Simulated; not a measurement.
**6-layer 1T-CaCl2 (AA) in a perpendicular field**

Wanted: the out-of-plane response of the 6-layer 1T-CaCl2 (AA). A positive field points along +c.

Main program and level: unnamed code; plane-wave DFT, PBE-D3(BJ), built-in PAW.

### Step 1. Set-up

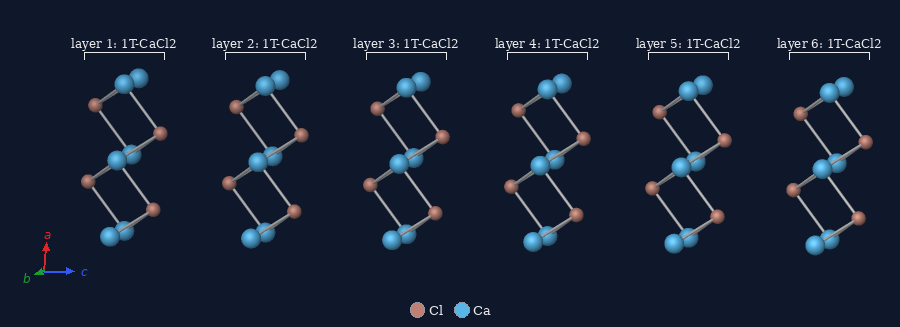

The cell as given, from the side, with the c axis across the page (chlorine pink, calcium blue). 2×1×1 cells are drawn. Some periodic images of atoms are drawn too.

The cell holds 18 atoms: 12 Cl and 6 Ca. Its edges and angles: a = 3.762 Å, b = 3.762 Å, c = 100.984 Å, α = 90.0°, β = 90.0°, γ = 120.0°. Regions: layer 1: 1T-CaCl2, 3 atoms (2 Cl and 1 Ca); layer 2: 1T-CaCl2, 3 atoms (2 Cl and 1 Ca); layer 3: 1T-CaCl2, 3 atoms (2 Cl and 1 Ca); layer 4: 1T-CaCl2, 3 atoms (2 Cl and 1 Ca); layer 5: 1T-CaCl2, 3 atoms (2 Cl and 1 Ca); layer 6: 1T-CaCl2, 3 atoms (2 Cl and 1 Ca). Vacuum lies along c.

### Step 2. Relaxation

The starting cell is a guess, so the in-plane lattice and the atoms are relaxed first, with the slab cut off from its images along the normal.

input.yaml reads:

```yaml
crystal:
  lattice:
    - [3.762452, 0.0, 0.0]
    - [-1.881226, 3.2583790125, 0.0]
    - [0.0, 0.0, 100.9838849703]
  atoms:
    - { symbol: Cl, position: [0.6666666667, 0.3333333333, 0.3267848133] }
    - { symbol: Ca, position: [0.0, 0.0, 0.3428631914] }
    - { symbol: Cl, position: [0.3333333333, 0.6666666667, 0.3589415695] }
    - { symbol: Cl, position: [0.6666666667, 0.3333333333, 0.3896395368] }
    - { symbol: Ca, position: [0.0, 0.0, 0.4057179148] }
    - { symbol: Cl, position: [0.3333333333, 0.6666666667, 0.4217962929] }
    - { symbol: Cl, position: [0.6666666667, 0.3333333333, 0.4524942602] }
    - { symbol: Ca, position: [0.0, 0.0, 0.4685726383] }
    - { symbol: Cl, position: [0.3333333333, 0.6666666667, 0.4846510163] }
    - { symbol: Cl, position: [0.6666666667, 0.3333333333, 0.5153489837] }
    - { symbol: Ca, position: [0.0, 0.0, 0.5314273617] }
    - { symbol: Cl, position: [0.3333333333, 0.6666666667, 0.5475057398] }
    - { symbol: Cl, position: [0.6666666667, 0.3333333333, 0.5782037071] }
    - { symbol: Ca, position: [0.0, 0.0, 0.5942820852] }
    - { symbol: Cl, position: [0.3333333333, 0.6666666667, 0.6103604632] }
    - { symbol: Cl, position: [0.6666666667, 0.3333333333, 0.6410584305] }
    - { symbol: Ca, position: [0.0, 0.0, 0.6571368086] }
    - { symbol: Cl, position: [0.3333333333, 0.6666666667, 0.6732151867] }
  periodic: [true, true, false]
kpoints:
  mp_grid: { grid: [12, 12, 1] }
hamiltonian:
  xc: pbe
  dispersion: d3bj
scf:
  occupations: { method: fermi_dirac, width: 0.05 }
  convergence: { dr2_threshold: 1.0e-09 }
relax:
  f_tol: 0.004
  max_steps: 90
  cell: {}
output:
  write_potential: true
  write_density: true
  volumetric_format: npy
```

On the command line:

```sh
$ dft run input.yaml --threads 4 --pin off --max-ram 16384MiB --backend cpu --events-out ev --progress --plain --runs-dir out
```

Numbers of over 12 decimals in the logs are rounded to 6 here.

The log of the run:

```text
Warning: relax.cell: scf.convergence.dr2_threshold = 1e-9 eV is looser than the 8.89525873891e-11 eV advised for a relaxation that steers and ends on the stress (1e-10 eV for each atom of the cell: 18, times the square of relax.cell.stress_2d_tol = 0.05 N/m over 45.0 Å (the atoms' height at the walk's start and 5 Å past either face), 1.112e-2 GPa, over a crystal's default 0.05). What an SCF threshold leaves in a stress goes as its square root, and in the free energy as the threshold itself, and one threshold admits the most on a small cell: [figures from the program's tests cut] Set scf.convergence.dr2_threshold to 8.89525873891e-11 eV or tighter. [rest of the remark cut]
Engine: dft, aarch64-unknown-linux-gnu
Pseudopotentials: kind: paw
Pseudopotential: Cl, paw, valence charge 7, recommended cutoff 420 eV (normal), Cl.paw
Pseudopotential: Ca, paw, valence charge 10, recommended cutoff 420 eV (normal), Ca.paw
Functional definition: PBE
  parameter kappa = 0.804
  parameter beta = 0.066725
  exchange = pbe_x(kappa = kappa, mu = beta*pi^2/3)
  correlation = pbe_c(beta = beta)
Crystal: 18 atoms, lattice volume = 1238.011 Å³
Basis set: ecut = 420 eV, 24301 PW (Γ), exchange–correlation on 54×54×1350 points (8 copies of the dense FFT grid, shifted against one another)
Bands: 90, of which v1, the nominal top of the filled ones, is band 72 counted from 1 (71 counted from 0)
Symmetry: 12 space group operations
Space group: P-3m1 (ITA 164), of the structure as read, at distance tolerance 1.1e-4 Å
k-points: 19 of 144
Non-local potential: Cl, projectors of the file, l = 0: 2, l = 1: 2, l = 2: 2
Non-local potential: Ca, projectors of the file, l = 0: 3, l = 1: 2, l = 2: 2
PAW form: soft (Blöchl's): semilocal exchange-correlation on the pseudo side does not see the compensation charge
PAW one-centre angular grid: Cl, 110 points (default); XC on 64 Gauss nodes
PAW one-centre angular grid: Ca, 110 points (default); XC on 64 Gauss nodes
Initial density: superposition of atomic densities (neutral atoms: chi_scale 0, normalization atom), corrected by the library's trained network
Initial wavefunctions: pseudopotential atomic-orbital guess
Functional: x = pbe(κ = 0.804, μ = 0.219515), c = pbe(β = 0.066725)
SCF iter   1: F=—  HF=-23900.547580 eV  |F-HF|=—  |Δ(HF+E_count)|=         —  Δρ=3.54e-4  dr2=2.32e-3  ethr=1.77e-3  ⟨swp⟩=21.8  Hψ=15388  notcnv=0  defer=56
preconditioner: auto → Resta (q_TF=auto, 1.906 Å⁻¹)  ε∞=1.7  [insulator: Δε(μ)=4.974 eV  Ē_g=14.700 eV  σ=0.050 eV  W_gap=1.00  n_scr=60 (ndim 8)  ℏωp=12.1 eV  f_vac=0.623  D(μ)=0.00/eV (n_scr^D=0)  ε∞_Penn≈1.7  vacuum switching on, ρ_ref=1.6e-2 e/Å³]
SCF iter   2: F=—  HF=-23900.554949 eV  |F-HF|=—  |Δ(HF+E_count)|=   7.37e-3  Δρ=2.21e-4  dr2=5.08e-4  ethr=1.61e-6  ⟨swp⟩=3.8  Hψ=5057  notcnv=0  defer=153
SCF iter   3: F=—  HF=-23900.555361 eV  |F-HF|=—  |Δ(HF+E_count)|=   4.12e-4  Δρ=7.48e-5  dr2=5.23e-5  ethr=3.53e-7  ⟨swp⟩=2.4  Hψ=2852  notcnv=0  defer=153
SCF iter   4: F=—  HF=-23900.555480 eV  |F-HF|=—  |Δ(HF+E_count)|=   1.18e-4  Δρ=2.13e-5  dr2=6.95e-6  ethr=3.63e-8  ⟨swp⟩=2.9  Hψ=3021  notcnv=0  defer=153
SCF iter   5: F=—  HF=-23900.556025 eV  |F-HF|=—  |Δ(HF+E_count)|=   5.45e-4  Δρ=9.13e-6  dr2=1.64e-6  ethr=4.83e-9  ⟨swp⟩=2.6  Hψ=3057  notcnv=0  defer=153
SCF iter   6: F=—  HF=-23900.556025 eV  |F-HF|=—  |Δ(HF+E_count)|=   7.50e-8  Δρ=3.69e-6  dr2=1.29e-7  ethr=1.14e-9  ⟨swp⟩=3.1  Hψ=3001  notcnv=0  defer=153
SCF iter   7: F=—  HF=-23900.556025 eV  |F-HF|=—  |Δ(HF+E_count)|=   1.00e-7  Δρ=7.22e-7  dr2=1.11e-8  ethr=8.95e-11  ⟨swp⟩=2.7  Hψ=3218  notcnv=0  defer=153
SCF iter   8: F=-23900.556025 eV  HF=-23900.556025 eV  |F-HF|=2.45e-9  |Δ(HF+E_count)|=   1.24e-9  Δρ=2.27e-7  dr2=6.69e-10  ethr=1.00e-12  ⟨swp⟩=8.6  Hψ=13182  notcnv=0
SCF 1 converged in 8 iterations: F = -23900.556025 eV  dr2 = 6.69e-10
  greatest PAW one-centre occupation: 0.995 electrons in one spin orbital (limit 2), on the Ca atom at site 16 (counted from 0), in its partial waves of l = 0
relax step   1: F+E_penalty+E_count = -23900.55602492 eV  Δ(F+E_penalty+E_count) = +0.000e0 eV  max|allowed force component| = 3.407e-1 eV/Å  Δτ_max = 0.0000 Å  P = +14.152 N/m  Ω = 1238.011 Å³  fix = [c, alpha, beta]  reactions: c +0.000 N/m  (8 SCF iters, accepted)
Crystal: 18 atoms, lattice volume = 1361.574 Å³
Basis set: ecut = 420 eV, 26941 PW (Γ), exchange–correlation on 54×54×1350 points (8 copies of the dense FFT grid, shifted against one another)
Initial density: handed on by an earlier stage of this run
Initial wavefunctions: those handed on with the density
iter 1 solved again at ethr=2.09e-4 eV; its pass at ethr=3.10e-3 eV (dr2=3.01e-1 eV) is discarded
SCF iter   1: F=—  HF=-23901.590532 eV  |F-HF|=—  |Δ(HF+E_count)|=         —  Δρ=3.49e-3  dr2=2.94e-1  ethr=2.09e-4  ⟨swp⟩=5.7  Hψ=13395  notcnv=0  defer=4
preconditioner: auto → Resta (q_TF=auto, 1.876 Å⁻¹)  ε∞=1.9  [insulator: Δε(μ)=5.489 eV  Ē_g=10.593 eV  σ=0.050 eV  W_gap=1.00  n_scr=126 (ndim 8)  ℏωp=9.9 eV  f_vac=0.633  D(μ)=0.00/eV (n_scr^D=0)  ε∞_Penn≈1.9  vacuum switching on, ρ_ref=8.1e-3 e/Å³]
SCF iter   2: F=—  HF=-23901.530449 eV  |F-HF|=—  |Δ(HF+E_count)|=   6.01e-2  Δρ=1.68e-3  dr2=3.95e-2  ethr=2.04e-4  ⟨swp⟩=3.3  Hψ=3432  notcnv=0  defer=52
SCF iter   3: F=—  HF=-23901.527484 eV  |F-HF|=—  |Δ(HF+E_count)|=   2.97e-3  Δρ=5.42e-4  dr2=6.14e-3  ethr=2.75e-5  ⟨swp⟩=3.1  Hψ=3569  notcnv=0  defer=62
SCF iter   4: F=—  HF=-23901.528037 eV  |F-HF|=—  |Δ(HF+E_count)|=   5.54e-4  Δρ=1.26e-4  dr2=1.55e-4  ethr=4.27e-6  ⟨swp⟩=2.4  Hψ=2850  notcnv=0  defer=60
SCF iter   5: F=—  HF=-23901.528171 eV  |F-HF|=—  |Δ(HF+E_count)|=   1.33e-4  Δρ=2.40e-5  dr2=1.12e-5  ethr=1.08e-7  ⟨swp⟩=2.8  Hψ=3437  notcnv=0  defer=60
SCF iter   6: F=—  HF=-23901.528685 eV  |F-HF|=—  |Δ(HF+E_count)|=   5.14e-4  Δρ=6.37e-6  dr2=4.79e-7  ethr=7.79e-9  ⟨swp⟩=3.0  Hψ=3122  notcnv=0  defer=62
SCF iter   7: F=—  HF=-23901.528685 eV  |F-HF|=—  |Δ(HF+E_count)|=   4.04e-7  Δρ=1.90e-6  dr2=6.88e-8  ethr=3.32e-10  ⟨swp⟩=3.1  Hψ=3462  notcnv=0  defer=62
SCF iter   8: F=—  HF=-23901.528685 eV  |F-HF|=—  |Δ(HF+E_count)|=   3.08e-8  Δρ=6.67e-7  dr2=1.19e-8  ethr=4.78e-11  ⟨swp⟩=2.7  Hψ=2983  notcnv=0  defer=62
SCF iter   9: F=-23901.528685 eV  HF=-23901.528685 eV  |F-HF|=1.28e-9  |Δ(HF+E_count)|=   1.14e-9  Δρ=1.60e-7  dr2=4.14e-10  ethr=1.00e-12  ⟨swp⟩=8.3  Hψ=13308  notcnv=0
SCF 2 converged in 9 iterations: F = -23901.528685 eV  dr2 = 4.14e-10
  greatest PAW one-centre occupation: 0.995 electrons in one spin orbital (limit 2), on the Ca atom at site 13 (counted from 0), in its partial waves of l = 0
[...]
relax step  15: F+E_penalty+E_count = -23901.81852815 eV  Δ(F+E_penalty+E_count) = -2.794e-5 eV  max|allowed force component| = 2.521e-3 eV/Å  Δτ_max = 0.0112 Å  P = +0.029 N/m  Ω = 1453.742 Å³  energy of the carried Pulay correction = -1.135e-5 eV  fix = [c, alpha, beta]  reactions: c +0.000 N/m  (7 SCF iters, accepted)
relax step  16: F+E_penalty+E_count = -23901.81853702 eV  Δ(F+E_penalty+E_count) = -8.870e-6 eV  max|allowed force component| = 1.134e-3 eV/Å  Δτ_max = 0.0042 Å  P = +0.002 N/m  Ω = 1453.862 Å³  energy of the carried Pulay correction = -1.225e-5 eV  fix = [c, alpha, beta]  reactions: c +0.000 N/m  (6 SCF iters, accepted)
iter 1 solved again at ethr=7.41e-6 eV; its pass at ethr=3.10e-3 eV (dr2=1.07e-2 eV) is discarded
SCF iter   1: F=—  HF=-23901.817900 eV  |F-HF|=—  |Δ(HF+E_count)|=         —  Δρ=3.84e-6  dr2=5.80e-8  ethr=7.41e-6  ⟨swp⟩=8.1  Hψ=21896  notcnv=0  defer=16
eigensolver tolerance schedule: the retry pair's looser diagonalisation over-reported the residual by 184011.08 of it (diagonalisation noise at an unbounded share of the residual, at the tolerance the schedule requests for it); recorded, not acted on — ethr = c·dr2/N_el stays at c = 1.0e-1
preconditioner: auto → Resta (q_TF=auto, 1.856 Å⁻¹)  ε∞=1.8  [insulator: Δε(μ)=5.275 eV  Ē_g=10.531 eV  σ=0.050 eV  W_gap=1.00  n_scr=160 (ndim 8)  ℏωp=9.5 eV  f_vac=0.657  D(μ)=0.00/eV (n_scr^D=0)  ε∞_Penn≈1.8  vacuum switching on, ρ_ref=8.0e-3 e/Å³]
SCF iter   2: F=—  HF=-23901.818521 eV  |F-HF|=—  |Δ(HF+E_count)|=   6.21e-4  Δρ=2.14e-6  dr2=2.55e-8  ethr=4.03e-11  ⟨swp⟩=6.2  Hψ=7786  notcnv=0  defer=8
SCF iter   3: F=—  HF=-23901.818528 eV  |F-HF|=—  |Δ(HF+E_count)|=   6.86e-6  Δρ=1.48e-6  dr2=8.01e-9  ethr=1.77e-11  ⟨swp⟩=2.2  Hψ=2345  notcnv=0  defer=8
SCF iter   4: F=—  HF=-23901.818542 eV  |F-HF|=—  |Δ(HF+E_count)|=   1.45e-5  Δρ=7.34e-7  dr2=2.16e-9  ethr=5.56e-12  ⟨swp⟩=2.0  Hψ=2264  notcnv=0  defer=8
SCF iter   5: F=-23901.818550 eV  HF=-23901.818550 eV  |F-HF|=2.93e-8  |Δ(HF+E_count)|=   7.17e-6  Δρ=1.36e-7  dr2=1.09e-10  ethr=1.00e-12  ⟨swp⟩=22.7  Hψ=15261  notcnv=0
SCF 17 converged in 5 iterations: F = -23901.818550 eV  dr2 = 1.09e-10
relax step  17: F+E_penalty+E_count = -23901.81854967 eV  Δ(F+E_penalty+E_count) = -1.266e-5 eV  max|allowed force component| = 1.136e-3 eV/Å  Δτ_max = 0.0000 Å  P = +0.002 N/m  Ω = 1453.862 Å³  fix = [c, alpha, beta]  reactions: c +0.000 N/m  stress off target by 1.55e-3 N/m on what of the cell is left free  SCF on the basis re-selected at this cell (its energy is not comparable with the rows above)  (5 SCF iters)
basis re-selected at this cell: Δ(F+E_penalty+E_count) = -1.266e-5 eV, ΔP = -0.000 N/m vs the last step (what re-selecting the basis moved, of the pressure what is left beyond the Pulay correction that the steps carried, after the strain that the cell walked since its last selection, with what the two solves' SCF thresholds leave and, on support functions, any second-order correction that the steps lacked; it is no m [...]
WARN: The input density's exchange-correlation potential varies sharply where the density is thin. Do not read a vacuum level from v_tot or v_xc, or from such a field of the output density. On a cell that repeats whose density bears no net charge and no dipole along the vacuum's axis use v_es (v_loc + v_h of the components); under efield.dipole_correction with no amplitude use v_es + v_field, which holds any external [...]
SCF converged after 5 iterations
Free energy (F): -23901.818550 eV
Harris-Foulkes:  -23901.818550 eV  (|F-HF|=2.93e-8)
Internal energy: -23901.818550 eV  (E = F + TS)
E sigma→0 (E₀):  -23901.818550 eV
Fermi energy:    -5.223678 eV
--- Per-component energies (eV) ---
  E_band       = -2682.011965
  E_kinetic    = 3609.638045
  E_local      = -1813004.485913  (includes V_loc(G=0)·N_el)
  E_nonlocal   = 722.085743
  E_hartree    = 904421.391079
  E_xc         = -2117.481405
  E_vxc        = -2502.260992  (∫ρ·V_xc dr)
  E_paw        = -13061.956332  (= ΣΔE_a)
  E_vpaw       = -349.770937  (= ΣTr[D̂ρ^β])
  E_aug_tail   = 0.001046  (compensation charges beyond the density's cutoff)
  E_ewald      = 895532.608208
  E_disp       = -3.619020  (pairwise vdW)
  E_smearing   = -0.000000  (= −TS)
  E_closure    = -0.000000  (closes the sum)
  Σ components = -23901.818550   (vs F -23901.818550, Δ=0.00e0)
--- Forces (eV/Å), atoms counted from 1 ---
  atom   1  Cl     0.00000000    -0.00000000    -0.00026899
  atom   2  Ca    -0.00000000     0.00000000     0.00008168
  atom   3  Cl    -0.00000000     0.00000000    -0.00015069
  atom   4  Cl     0.00000000    -0.00000000     0.00030446
  atom   5  Ca    -0.00000000     0.00000000    -0.00001559
  atom   6  Cl    -0.00000000     0.00000000    -0.00008917
  atom   7  Cl     0.00000000    -0.00000000    -0.00030680
  atom   8  Ca    -0.00000000    -0.00000000    -0.00029604
  atom   9  Cl    -0.00000000     0.00000000     0.00113573
  atom  10  Cl    -0.00000000    -0.00000000    -0.00113573
  atom  11  Ca     0.00000000     0.00000000     0.00029604
  atom  12  Cl    -0.00000000     0.00000000     0.00030680
  atom  13  Cl    -0.00000000    -0.00000000     0.00008917
  atom  14  Ca    -0.00000000    -0.00000000     0.00001559
  atom  15  Cl     0.00000000     0.00000000    -0.00030446
  atom  16  Cl     0.00000000    -0.00000000     0.00015069
  atom  17  Ca     0.00000000    -0.00000000    -0.00008168
  atom  18  Cl    -0.00000000     0.00000000     0.00026899
  max |Σ_I F_I| component: 2.08e-17 eV/Å
--- 2D stress c σ (N/m, compression-positive) ---
        0.001547       0.000000      -0.000000
        0.000000       0.001547       0.000000
       -0.000000       0.000000       0.000000
  P = ½ c Tr σ = 0.0015 N/m
--- Band table (eV; the first three rows and the last of 19) ---
  k-point 0: bands = [... 68 lower, -8.2814, -8.1592, -7.9803, -7.8595, -2.2216, -2.1273, -1.9769 (-1.9769°), -1.8033, ... 14 higher]
  k-point 1: bands = [... 68 lower, -8.2430, -8.0992, -7.9682, -7.8768, -2.0486, -1.9752, -1.8833 (-1.8833°), -1.8429 (-1.8429°), ... 14 higher]
  k-point 2: bands = [... 68 lower, -8.1746, -8.0775, -7.9996, -7.9477, -2.0674, -2.0411, -2.0029, -1.9601, ... 14 higher]
  k-point 18: bands = [... 68 lower, -8.5142, -8.5142, -8.4648, -8.4648, -1.7169, -1.6502, -1.5528, -1.4415, ... 14 higher]
  ° read free of the cell's end (the report's vacuum.weakly_bound_levels)
--- Relaxed structure (15 steps of the walk, 15 accepted, 2 SCFs on fresh bases) ---
  F+E_penalty+E_count = -23901.81854967 eV   max|allowed force component| = 1.136e-3 eV/Å   (the final SCF, on the basis selected at the relaxed cell)
  cell:  # Å, volume = 1453.8616 Å³
    - [4.077277, 0.0, 0]
    - [-2.038638, 3.531025, 0]
    - [0, 0, 100.9838849703]
  atoms:
    - { symbol: Cl, position: [0.666667, 0.333333, 0.343864] }
    - { symbol: Ca, position: [0, 0, 0.357872] }
    - { symbol: Cl, position: [0.333333, 0.666667, 0.371799] }
    - { symbol: Cl, position: [0.666667, 0.333333, 0.400880] }
    - { symbol: Ca, position: [0, 0, 0.414791] }
    - { symbol: Cl, position: [0.333333, 0.666667, 0.428700] }
    - { symbol: Cl, position: [0.666667, 0.333333, 0.457689] }
    - { symbol: Ca, position: [0, 0, 0.471596] }
    - { symbol: Cl, position: [0.333333, 0.666667, 0.485501] }
    - { symbol: Cl, position: [0.666667, 0.333333, 0.514499] }
    - { symbol: Ca, position: [0, 0, 0.528404] }
    - { symbol: Cl, position: [0.333333, 0.666667, 0.542311] }
    - { symbol: Cl, position: [0.666667, 0.333333, 0.571300] }
    - { symbol: Ca, position: [0, 0, 0.585209] }
    - { symbol: Cl, position: [0.333333, 0.666667, 0.599120] }
    - { symbol: Cl, position: [0.666667, 0.333333, 0.628201] }
    - { symbol: Ca, position: [0, 0, 0.642128] }
    - { symbol: Cl, position: [0.333333, 0.666667, 0.656136] }
```

Run time: 12 min. Hardware: 4 threads of Arm Neoverse V1, shared host; peak memory 4 GiB; 48 min of CPU time.

The steps of the relaxation:

| step | energy less that of the first step (eV) | largest force component (eV/Å) | volume (Å³) |
| --- | --- | --- | --- |
| 1 | 0.0000 | 0.3407 | 1238.01 |
| 2 | -0.9727 | 0.1480 | 1361.57 |
| 3 | -1.1343 | 0.0829 | 1433.83 |
| 4 | -1.1611 | 0.0310 | 1440.15 |
| 5 | -1.1821 | 0.0258 | 1441.72 |
| 6 | -1.2040 | 0.0243 | 1442.52 |
| 7 | -1.2253 | 0.0121 | 1442.96 |
| 8 | -1.2434 | 0.0102 | 1444.91 |
| 9 | -1.2535 | 0.0152 | 1447.39 |
| 10 | -1.2549 | 0.0340 | 1450.41 |
| 11 | -1.2562 | 0.0214 | 1453.81 |
| 12 | -1.2567 | 0.0015 | 1451.98 |
| 13 | -1.2568 | 0.0004 | 1452.22 |
| 14* | -1.2625 | 0.0004 | 1452.22 |
| 15 | -1.2625 | 0.0025 | 1453.74 |
| 16 | -1.2625 | 0.0011 | 1453.86 |
| 17* | -1.2625 | 0.0011 | 1453.86 |

Relaxation steps marked * repeat the geometry before them on a plane-wave basis chosen anew for their cell, so energy and pressure can jump there.

The run keeps the 12 symmetry operations that it works with, so distortions that break them were not tested.

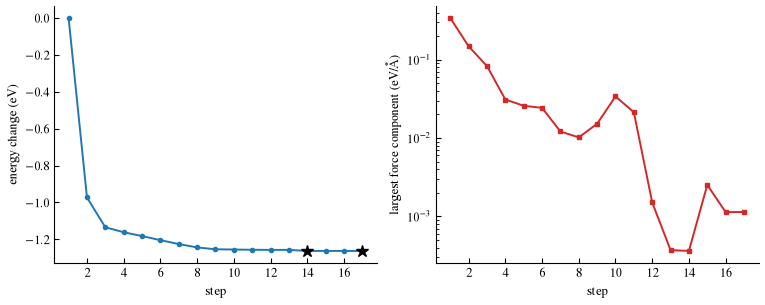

Energy and largest force along the relaxation. Stars mark steps on a basis chosen anew.

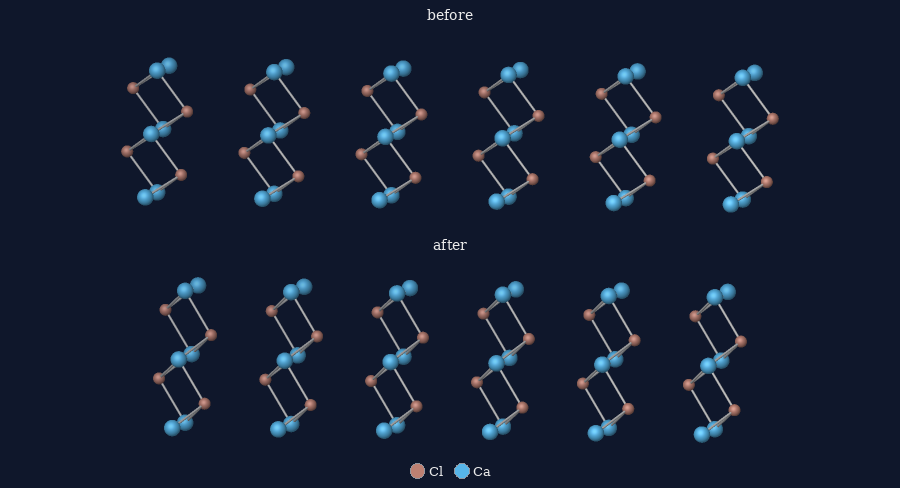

The structure before and after the relaxation, drawn at the same scale.

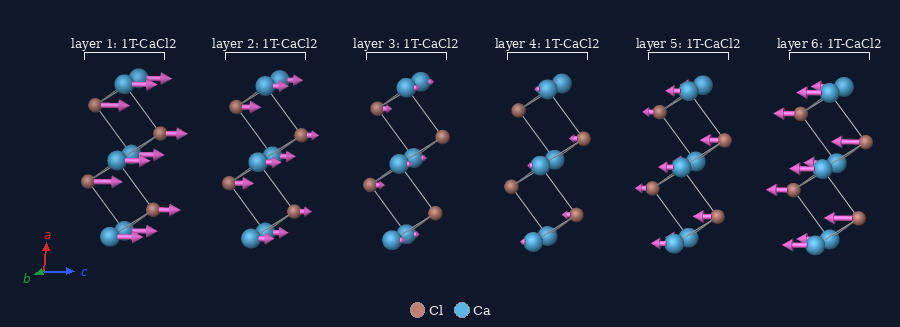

Displacements in the relaxation, scaled, measured against the changing cell; the longest in the cell stands for 1.72 Å. 2×1×1 cells are drawn. Some periodic images of atoms are drawn too.

| cell as run | before | after | change |
| --- | --- | --- | --- |
| a (Å) | 3.762 | 4.077 | +8.4 % |
| b (Å) | 3.762 | 4.077 | +8.4 % |

The atoms that moved most (Å, along periodic axes as changes of fractional coordinates times the final cell, across vacuum about the mean position):

| atom | dx | dy | dz | length |
| --- | --- | --- | --- | --- |
| Cl18 | 0.000 | 0.000 | -1.725 | 1.725 |
| Cl1 | 0.000 | 0.000 | 1.725 | 1.725 |
| Ca17 | 0.000 | 0.000 | -1.516 | 1.516 |
| Ca2 | 0.000 | 0.000 | 1.516 | 1.516 |
| Cl3 | 0.000 | 0.000 | 1.298 | 1.298 |
| Cl16 | 0.000 | 0.000 | -1.298 | 1.298 |
| Cl15 | 0.000 | 0.000 | -1.135 | 1.135 |
| Cl4 | 0.000 | 0.000 | 1.135 | 1.135 |

Numbers from this step:

```
gap on the k-mesh : 5.275 eV
```

The lattice constant a goes from 3.762 to 4.077 Å.

(Continued in part 2 of 3.)

[Logs are printed without paths, hosts, clocks, repeated set-up lines and the standing remarks that a program may print on its own settings, such as how far it seeks lower states.]

[Hosts, paths, dates, database ids (printed as entryN), source tags and the programs' standing remarks are cut or masked in the printed files.]

[Maps of the electrostatic potential energy from the program leave out the sawtooth potential of an applied field or a dipole correction, so their vacuum need not be flat; planar profiles and work functions include it.]
